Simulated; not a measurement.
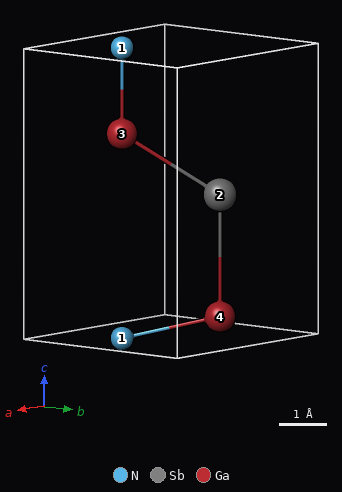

Fig. 1: The structure (ball-and-stick view of the cell of the calculation, seen at an oblique angle; atoms are numbered from 1 in the order of the input). Near neighbours in the crystal (not all of them lie inside the picture): N has 4 Ga at 1.93 to 2.18 Å; Sb has 4 Ga at 2.55 to 2.73 Å; Ga has 1 N at 1.93 Å and 3 Sb at 2.55 Å; Ga has 3 N at 2.18 Å and 1 Sb at 2.73 Å.

# Wannier-function calculation of Ga2SbN

The run: Wannier-function calculation of Ga2SbN (4 atoms in the cell). Method and program: maximally localised Wannier functions of PBE bands, plane waves, PAW, no spin polarisation.

The structure was built on a prototype by a generator; it need not be a known phase. The geometry comes from this level: r2SCAN. It belongs to a series of runs on one base structure; here: all s p, disentangled. Figures and captions count atoms from 1; the log counts them from 0 in places.

## Input file
```yaml
crystal:
  lattice:
    - [3.6907761381, 0.0, 0.0]
    - [-1.845388069, 3.1963058953, 0.0]
    - [0.0, 0.0, 6.5164633227]
  atoms:
    - { symbol: "N", position: [0.6666666667, 0.3333333333, -0.002295081] }
    - { symbol: Sb, position: [0.3333333333, 0.6666666667, 0.4852780939] }
    - { symbol: Ga, position: [0.6666666667, 0.3333333333, 0.7012747746] }
    - { symbol: Ga, position: [0.3333333333, 0.6666666667, 0.0657422125] }
kpoints:
  mp_grid: { grid: [6, 6, 4] }
  band_path:
    path:
      - [[0.0, 0.0, 0.0], [0.5, 4.633152784722e-17, 1.880018987229e-18], [0.3333333333333, 0.3333333333333, 1.277421365746e-18], [0.0, 0.0, 0.0], [-4.56945941704e-35, -1.157769483935e-35, 0.5], [0.5, 4.618752010414e-17, 0.5], [0.3333333333333, 0.3333333333333, 0.5], [-4.56945941704e-35, -1.157769483935e-35, 0.5]]
      - [[0.5, 4.618752010414e-17, 0.5], [0.5, 4.633152784722e-17, 1.880018987229e-18]]
      - [[0.3333333333333, 0.3333333333333, 0.5], [0.3333333333333, 0.3333333333333, 1.277421365746e-18]]
    npoints: 10
hamiltonian:
  xc: pbe
scf:
  occupations: { method: fermi_dirac, width: 0.02 }
  n_extra_bands: 16
output:
  forces: false
  stress: false
  eigenvalues: true
  wannier:
    kmesh: [6, 6, 4]
    projections:
      - { species: "N", l: s, shell: 2 }
      - { species: "N", l: p, shell: 2 }
      - { species: Sb, l: s, shell: 5 }
      - { species: Sb, l: p, shell: 5 }
      - { species: Ga, l: s, shell: 4 }
      - { species: Ga, l: p, shell: 4 }
    minimise: true
    write_hr: true
    conv_tol: 1.0e-08
    max_iter: 3000
    disentanglement: { window: [-15.06, 26.94], frozen_window: [2.94, 12.44] }
  write_density: true
  write_potential: true
  elf: true
  volumetric_format: npy
```

## File wannier.win
```
! dft wannier90 interface
! projections by site (counted from 0) and shell: 0 2S, 0 2P, 1 5S, 1 5P, 2 4S, 3 4S, 2 4P, 3 4P
! states of the run's bands (counted from 1): 1-6, 16-45
num_bands = 36
num_wann  = 16
num_iter  = 2000
conv_tol = 1e-8
conv_window = 5
dis_win_min = -15.06
dis_win_max = 26.94
dis_froz_min = 2.94
dis_froz_max = 12.44
dis_num_iter = 10000
guiding_centres = true
write_hr = true

begin unit_cell_cart
Ang
       3.6907761381138426   -2.886748212845854e-11                      0.0
      -1.8453880690319213       3.1963058953024457                      0.0
                      0.0                      0.0             6.5164633227
end unit_cell_cart

begin atoms_frac
N         0.6666666666666666      0.33333333333333326             -0.002295081
Sb        0.3333333333333333       0.6666666666666666             0.4852780939
Ga        0.6666666666666666      0.33333333333333326             0.7012747746
Ga        0.3333333333333333       0.6666666666666666             0.0657422125
end atoms_frac

mp_grid = 6 6 4
```

Launch command:
```bash
dft run input.yaml --threads 4 --pin off --max-ram 3686MiB --backend cpu --events-out ev --progress --plain --runs-dir out
```

## What the program printed
```
scf.n_extra_bands = 16 over 23 filled bands (N_el = 46.0): the run solves 39 bands
Engine: dft, aarch64-unknown-linux-gnu
Pseudopotentials: kind: paw
Pseudopotential: N, paw, valence charge 5, recommended cutoff 420 eV (normal), N.paw
Pseudopotential: Sb, paw, valence charge 15, recommended cutoff 420 eV (normal), Sb.paw
Pseudopotential: Ga, paw, valence charge 13, recommended cutoff 420 eV (normal), Ga.paw
Functional definition: PBE
  parameter kappa = 0.804
  parameter beta = 0.06672455060314922
  exchange = pbe_x(kappa = kappa, mu = beta*pi^2/3)
  correlation = pbe_c(beta = beta)
Crystal: 4 atoms, lattice volume = 76.874 Å³
Basis set: ecut = 420 eV, 1533 PW (Γ)
Bands: 39, of which v1, the nominal top of the filled ones, is band 23 counted from 1 (22 counted from 0)
Symmetry: 6 space group operations
Space group: P3m1 (ITA 156), of the structure as read, at distance tolerance 4.3e-5 Å
k-points: 24 of 144 (time reversal used)
Non-local potential: N, projectors of the file, l = 0: 2, l = 1: 2, l = 2: 1
Non-local potential: Sb, projectors of the file, l = 0: 2, l = 1: 2, l = 2: 2, l = 3: 2
Non-local potential: Ga, projectors of the file, l = 0: 2, l = 1: 2, l = 2: 3, l = 3: 1
PAW form: soft (Blöchl's): semilocal exchange-correlation on the pseudo side does not see the compensation charge
PAW one-centre angular grid: N, 110 points (default); XC on 64 Gauss nodes
PAW one-centre angular grid: Sb, 590 points (default); XC on 64 Gauss nodes
PAW one-centre angular grid: Ga, 590 points (default); XC on 64 Gauss nodes
Initial density: superposition of atomic densities (neutral atoms: chi_scale 0, normalization atom), corrected by the library's trained network
Initial wavefunctions: pseudopotential atomic-orbital guess
Functional: x = pbe(κ = 0.804, μ = 0.2195149727645171), c = pbe(β = 0.06672455060314922)
SCF iter   1: F=—  HF=-14433.702498 eV  |F-HF|=—  |Δ(HF+E_count)|=         —  Δρ=3.25e-3  dr2=1.82e-2  ethr=1.77e-3  ⟨swp⟩=6.0  Hψ=4508  notcnv=0  defer=114
preconditioner: auto → LDOS  [insulator: Δε(μ)=0.051 eV  Ē_g=19.710 eV  σ=0.020 eV  W_gap=0.51  n_scr=22 (ndim 8)  ℏωp=25.4 eV  f_vac=0.021  D(μ)=1.22/eV (n_scr^D=2)  ε∞_Penn≈2.7  β→1.0]
SCF iter   2: F=—  HF=-14433.698519 eV  |F-HF|=—  |Δ(HF+E_count)|=   3.98e-3  Δρ=1.72e-3  dr2=2.92e-3  ethr=3.95e-5  ⟨swp⟩=3.2  Hψ=1869  notcnv=0  defer=201
SCF iter   3: F=—  HF=-14433.698059 eV  |F-HF|=—  |Δ(HF+E_count)|=   4.61e-4  Δρ=7.19e-4  dr2=6.65e-4  ethr=6.34e-6  ⟨swp⟩=2.3  Hψ=1457  notcnv=0  defer=201
SCF iter   4: F=—  HF=-14433.697903 eV  |F-HF|=—  |Δ(HF+E_count)|=   1.55e-4  Δρ=2.91e-4  dr2=1.43e-4  ethr=1.45e-6  ⟨swp⟩=2.0  Hψ=1128  notcnv=0  defer=201
SCF iter   5: F=—  HF=-14433.697869 eV  |F-HF|=—  |Δ(HF+E_count)|=   3.38e-5  Δρ=1.22e-4  dr2=1.87e-5  ethr=3.12e-7  ⟨swp⟩=2.0  Hψ=1157  notcnv=0  defer=201
SCF iter   6: F=—  HF=-14433.697866 eV  |F-HF|=—  |Δ(HF+E_count)|=   3.80e-6  Δρ=3.37e-5  dr2=9.85e-7  ethr=4.07e-8  ⟨swp⟩=2.0  Hψ=1165  notcnv=0  defer=201
SCF iter   7: F=—  HF=-14433.697866 eV  |F-HF|=—  |Δ(HF+E_count)|=   4.65e-7  Δρ=1.03e-5  dr2=1.10e-7  ethr=2.14e-9  ⟨swp⟩=2.0  Hψ=1286  notcnv=0  defer=201
SCF iter   8: F=-14433.697866 eV  HF=-14433.697866 eV  |F-HF|=7.85e-9  |Δ(HF+E_count)|=   6.30e-8  Δρ=4.46e-6  dr2=1.30e-8  ethr=2.17e-10  ⟨swp⟩=10.9  Hψ=4268  notcnv=0
SCF 1 converged in 8 iterations: F = -14433.697866 eV  dr2 = 1.30e-8
  greatest PAW one-centre occupation: 0.996 electrons in one spin orbital (limit 2), on the Sb atom at site 1 (counted from 0), in its partial waves of l = 2
```

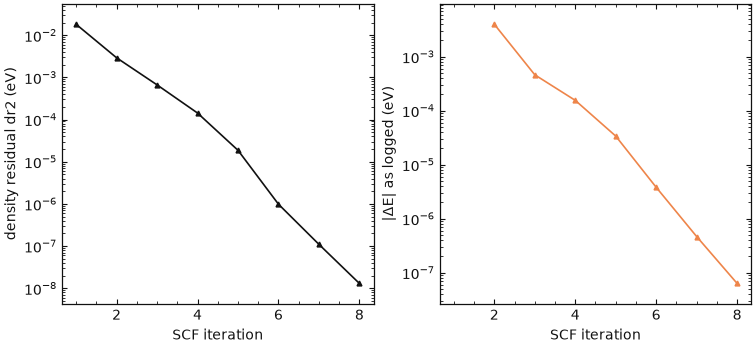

Fig. 2: Convergence of the self-consistent field: density residual dr2 and size of the energy change against the SCF iteration. The residual falls at every step.

```
NSCF: frozen V_eff on 93 k-points
NSCF: frozen V_eff on 26 k-points
the Wannier pass solved 26 of the 144 points of its mesh, and has the states at the others by symmetry: states obtained by the crystal's operations at points that were solved too leave a residual of 2.33e-13 eV (read by the count's bands and the next), within 5.56e-6 eV
NSCF: frozen V_eff on 26 k-points
the Wannier pass solved 26 of the 144 points of its mesh, and has the states at the others by symmetry: states obtained by the crystal's operations at points that were solved too leave a residual of 4.54e-13 eV (read by the count's bands and the next), within 5.56e-6 eV
SCF converged after 8 iterations
Free energy (F): -14433.697866 eV
Harris-Foulkes:  -14433.697866 eV  (|F-HF|=7.85e-9)
Internal energy: -14433.696207 eV  (E = F + TS)
E sigma→0 (E₀):  -14433.697037 eV
Entropy (-TS):   -0.001659 eV (-0.415 meV/atom)
Fermi energy:    9.740767 eV
--- Per-component energies (eV) ---
  E_band       = -257.070597
  E_kinetic    = 565.769253
  E_local      = -5787.700127  (includes V_loc(G=0)·N_el)
  E_nonlocal   = 1260.395313
  E_hartree    = 2665.954330
  E_xc         = -335.663731
  E_vxc        = -287.309497  (∫ρ·V_xc dr)
  E_paw        = -8682.382726  (= ΣΔE_a)
  E_vpaw       = -1340.134606  (= ΣTr[D̂ρ^β])
  E_aug_tail   = -0.000173  (compensation charges beyond the density's cutoff)
  E_ewald      = -4120.068346
  E_smearing   = -0.001659  (= −TS)
  E_closure    = 0.000000  (closes the sum)
  Σ components = -14433.697866   (vs F -14433.697866, Δ=0.00e0)
--- Band table (eV; the first three rows and the last of 24) ---
  k-point 0: bands = ["-19.4804", "-19.4804", "-19.4587", "-19.4444", "-19.4444", "-6.7516", "-5.9112", "-5.9112", "-5.9086", "-5.8549", "-5.8549", "-5.7528", "-5.7528", "-5.6431", "-5.6431", "-5.0565", "-2.2967", "1.9439", "6.6478", "6.6478", "7.1353", "7.5814", "10.9389", "10.9389", "12.7942", "14.1597", "14.1597", "14.7889", "15.5663", "15.9271", "15.9271", "17.5280", "18.6520", "18.6520", "19.0569", "20.4077", "20.4077", "20.8820", "23.8227"]
  k-point 1: bands = ["-19.4804", "-19.4804", "-19.4587", "-19.4443", "-19.4443", "-6.7469", "-5.9109", "-5.9109", "-5.8987", "-5.8559", "-5.8559", "-5.7518", "-5.7518", "-5.6435", "-5.6435", "-5.0309", "-2.4947", "2.5692", "5.7758", "6.6606", "6.6606", "8.4984", "10.8876", "10.8876", "12.4898", "14.2131", "14.3108", "14.3108", "15.5533", "15.5533", "16.8602", "17.5552", "18.8439", "19.1421", "19.1421", "20.9804", "20.9804", "21.2371", "23.5225"]
  k-point 2: bands = ["-19.4804", "-19.4804", "-19.4586", "-19.4443", "-19.4443", "-6.7423", "-5.9106", "-5.9106", "-5.8887", "-5.8569", "-5.8569", "-5.7507", "-5.7507", "-5.6439", "-5.6439", "-5.0023", "-2.6758", "3.8449", "4.2463", "6.6736", "6.6736", "8.9369", "10.8369", "10.8369", "12.0969", "14.2768", "14.5899", "14.5899", "15.0934", "15.0934", "17.1560", "17.5761", "19.3283", "19.7838", "19.7838", "21.5757", "21.6534", "21.6534", "22.6839"]
  k-point 23: bands = ["-19.4779", "-19.4730", "-19.4420", "-19.4412", "-19.4406", "-6.6712", "-5.9414", "-5.9119", "-5.8725", "-5.8130", "-5.8105", "-5.7376", "-5.7252", "-5.6849", "-5.6749", "-4.1157", "0.4531", "2.1996", "2.6716", "4.3644", "5.5077", "6.1363", "7.7337", "10.8278", "11.2157", "12.0173", "13.0442", "14.6428", "16.7372", "17.4062", "18.0928", "19.1383", "19.3371", "19.4975", "22.5992", "22.7645", "23.8479", "24.8896", "26.6127"]
Wannier search: line search 1 of at most 3000: gauge-dependent spread (as the search counts it) 9.9429837 Å², largest recent change 4.4e0 Å² and fall left 2.5e-2 Å² against conv_tol 1.0e-8 Å², 0 stops escaped
```

## File rho_z.tsv
```
# z_ang	rho[e/angstrom^3]
# format = dft-planar-average/11
# lattice	3.690776138	-0.000000000	0.000000000
# lattice	-1.845388069	3.196305895	0.000000000
# lattice	0.000000000	0.000000000	6.516463323
# sites	4
# site	7	1.845388069	1.065435298	-0.014955811
# site	51	0.000000000	2.130870597	3.162296900
# site	31	1.845388069	1.065435298	4.569831348
# site	31	0.000000000	2.130870597	0.428406717
0.000000	7.910025e-1
0.144810	1.139543e0
0.289621	1.579809e0
0.434431	1.733497e0
0.579241	1.368427e0
0.724051	8.043519e-1
0.868862	4.153607e-1
1.013672	2.333808e-1
1.158482	1.536985e-1
1.303293	1.139874e-1
1.448103	9.457891e-2
1.592913	8.753960e-2
1.737724	8.956008e-2
1.882534	9.916492e-2
2.027344	1.171998e-1
2.172154	1.452355e-1
2.316965	1.880589e-1
2.461775	2.590619e-1
2.606585	3.895257e-1
2.751396	6.147954e-1
2.896206	9.214598e-1
3.041016	1.199211e0
3.185827	1.295757e0
3.330637	1.156105e0
3.475447	8.812558e-1
3.620257	6.254735e-1
3.765068	4.701171e-1
3.909878	4.126683e-1
4.054688	4.469347e-1
4.199499	6.360231e-1
4.344309	1.043858e0
4.489119	1.468643e0
4.633929	1.478327e0
4.778740	1.035587e0
4.923550	5.597946e-1
5.068360	2.957699e-1
5.213171	1.912023e-1
5.357981	1.549711e-1
5.502791	1.492930e-1
5.647602	1.658566e-1
5.792412	2.049353e-1
5.937222	2.709135e-1
6.082032	3.656042e-1
6.226843	4.779469e-1
6.371653	6.017853e-1
```

## File v_z.tsv
```
# z_ang	v_es[eV]	v_tot[eV]
# format = dft-planar-average/11
# xc	pbe
# density_cutoff_ev	1680
# datasets	N=:simpson_from_first_knot:soft	Sb=:simpson_from_first_knot:soft	Ga=:simpson_from_first_knot:soft
# lattice	3.690776138	-0.000000000	0.000000000
# lattice	-1.845388069	3.196305895	0.000000000
# lattice	0.000000000	0.000000000	6.516463323
# sites	4
# site	7	1.845388069	1.065435298	-0.014955811
# site	51	0.000000000	2.130870597	3.162296900
# site	31	1.845388069	1.065435298	4.569831348
# site	31	0.000000000	2.130870597	0.428406717
0.000000	-2.647905e-1	-1.228824e1
0.144810	-3.570250e-1	-1.268932e1
0.289621	5.445192e-1	-1.177938e1
0.434431	2.035591e0	-9.964140e0
0.579241	3.633458e0	-7.752399e0
0.724051	4.938445e0	-5.617598e0
0.868862	5.971158e0	-3.634516e0
1.013672	7.120723e0	-1.503068e0
1.158482	8.446947e0	6.951135e-1
1.303293	9.745893e0	2.630551e0
1.448103	1.067235e1	3.885098e0
1.592913	1.114642e1	4.435225e0
1.737724	1.127424e1	4.488532e0
1.882534	1.105953e1	4.087134e0
2.027344	1.043728e1	3.139480e0
2.172154	9.286839e0	1.502864e0
2.316965	7.693216e0	-6.914393e-1
2.461775	5.987699e0	-3.094165e0
2.606585	4.481231e0	-5.379318e0
2.751396	3.320027e0	-7.306323e0
2.896206	2.519731e0	-8.759174e0
3.041016	2.038555e0	-9.717425e0
3.185827	1.816440e0	-1.022396e1
3.330637	1.794182e0	-1.033301e1
3.475447	1.922510e0	-1.011228e1
3.620257	2.097499e0	-9.719127e0
3.765068	2.203861e0	-9.353526e0
3.909878	2.412894e0	-8.946348e0
4.054688	2.854736e0	-8.421287e0
4.199499	3.346315e0	-7.869698e0
4.344309	3.669644e0	-7.423168e0
4.489119	3.881034e0	-6.984448e0
4.633929	4.144174e0	-6.361546e0
4.778740	4.555824e0	-5.460951e0
4.923550	5.185783e0	-4.218290e0
5.068360	6.085062e0	-2.661326e0
5.213171	7.252603e0	-9.333612e-1
5.357981	8.555579e0	6.269787e-1
5.502791	9.607377e0	1.720007e0
5.647602	1.005822e1	2.038361e0
5.792412	9.759218e0	1.299026e0
5.937222	8.413658e0	-7.298656e-1
6.082032	6.056839e0	-3.885828e0
6.226843	3.292458e0	-7.436233e0
6.371653	9.937630e-1	-1.045911e1
```

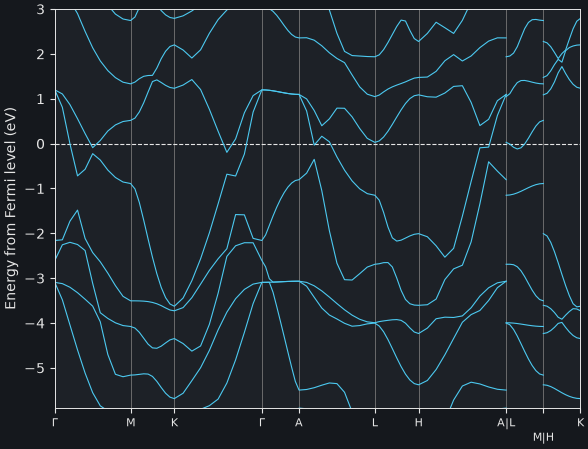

Fig. 3: Band structure along Γ–M–K–Γ–A–L–H–A|L–M|H–K, with energies from the Fermi level. Bands cross the Fermi level: a metal at this level of theory.

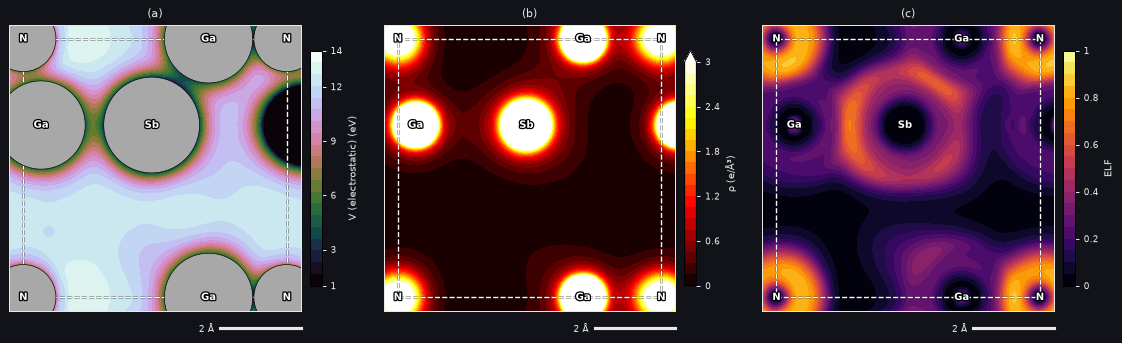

Fig. 4: (a) electrostatic potential energy of an electron; (b) valence electron density; (c) electron localisation function on the (110) plane of the conventional cell. Grey discs, where drawn, cover atomic cores. Ga–N (1.93 Å): ρ at the midpoint is about 0.81 e/Å³; the ELF is about 0.50 at the midpoint. Ga–Sb (2.55 Å): ρ at the midpoint is about 0.46 e/Å³; the ELF peaks at about 0.65 between the atoms. Ga–N (2.18 Å): the density is about 0.48 e/Å³ at the midpoint; the ELF is about 0.40 at the midpoint. Ga–Sb (2.73 Å): ρ is about 0.39 e/Å³ halfway, with its minimum of 0.31 e/Å³ about 1.2 Å from Ga; the ELF peaks at about 0.70 between the atoms. Away from the nuclei the density in this plane falls to 0.02 e/Å³ at its lowest. Outside the cores the potential energy rises away from the atoms and is highest about 1.5 Å from the nearest atoms; outside the discs it spans about 11 eV, and its zero is arbitrary. Core electrons are frozen (PAW), so the fields are smoothed inside the atomic spheres.

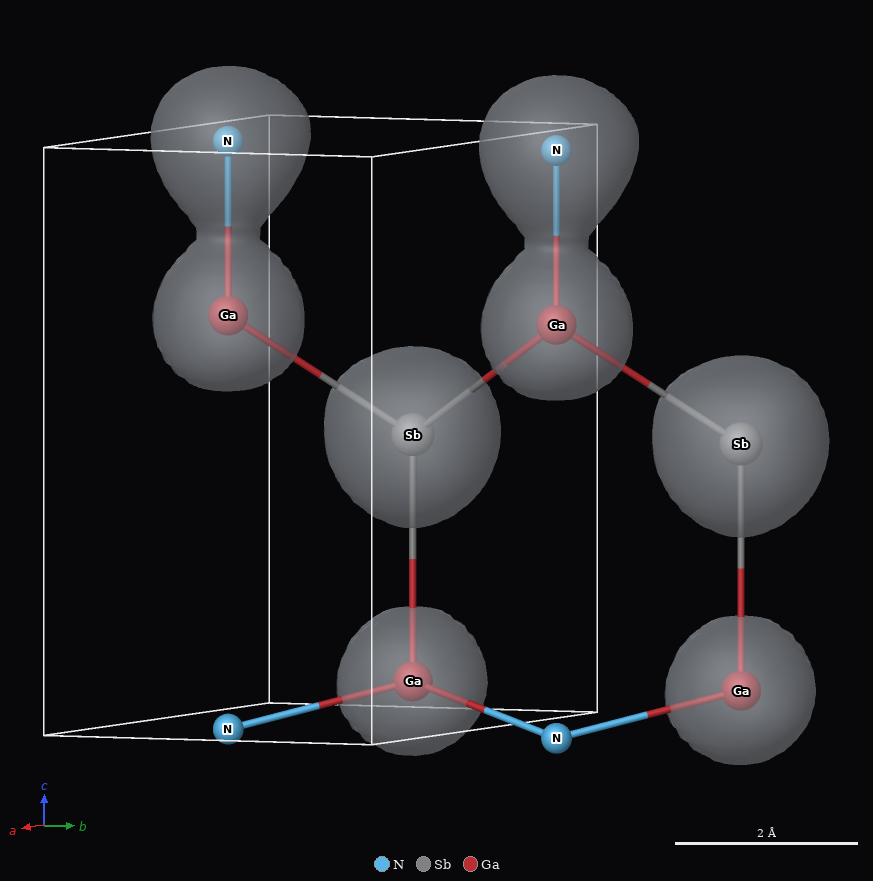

Fig. 5: Isosurface of the valence charge density (pseudo) at 0.6 e/Å³ (grey), seen at an oblique angle. Sticks mark near contacts. The outline is the cell set on symmetry axes. At this value the density breaks into separate islands; it holds about 75 % of the electrons treated as valence (semicore included). It is pinched off along the Ga–Sb (2.55 Å), Ga–N (2.18 Å) and Ga–Sb (2.73 Å) contacts. On the grid the lowest density along these lines, outside the cores, is 0.77 e/Å³ (Ga–N, 1.93 Å), 0.44 e/Å³ (Ga–Sb, 2.55 Å), 0.47 e/Å³ (Ga–N, 2.18 Å) and 0.31 e/Å³ (Ga–Sb, 2.73 Å).

## Summary

- outcome: converged
- space group (tolerance 0.01 Å): P3m1 (156)
- electrons treated: 46
- free energy: −14433.6979 eV
- total spread of the Wannier functions: 23.604 Å²
- Fermi energy: 9.741 eV
- band gap: none (metallic)
- hardware: 4 threads of Arm Neoverse V2, 24 GiB of memory available, shared host
- wall time: 12 s (CPU time 44 s)
- peak memory: 0.56 GiB

The program warns: the eigensolver left some states unconverged.
